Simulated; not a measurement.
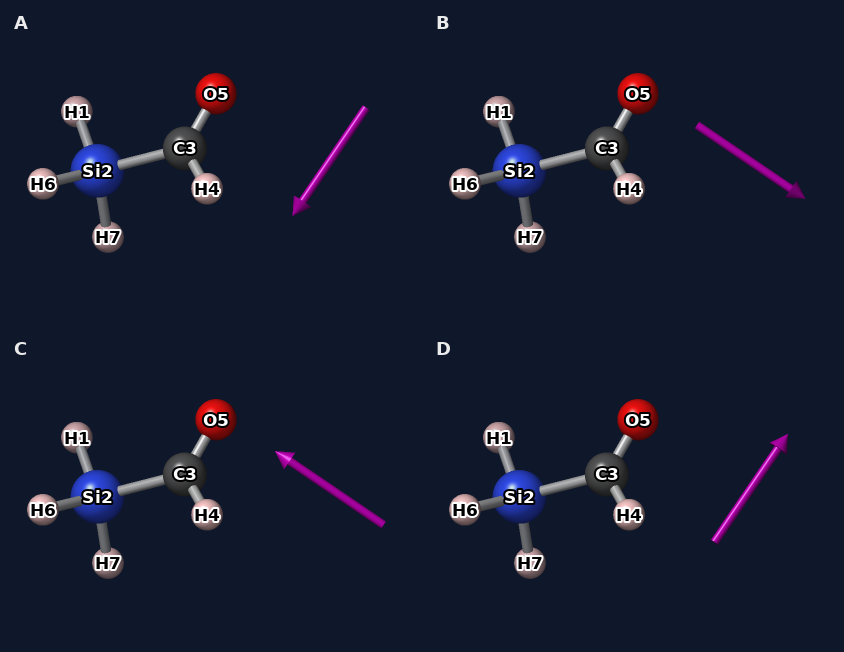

The same molecule four times, each with an arrow. Computed geometry: PBE0-D4/def2-TZVP optimisation. Level of theory: RKS PBE0-D4/def2-TZVP.

> Which arrow points along the dipole moment, from the negative to the positive end?

A. The dipole moment is 2.15 D; it points from the side of O5 to the side of H6, H7 (the outermost atoms at the two ends).

The PBE0-D4/def2-TZVP relaxation behind this (7 atoms in its input) took 28 s of wall time on 4 threads of Intel Xeon at 2.5 GHz. The host was shared, so the time is rough. The program was a development build.
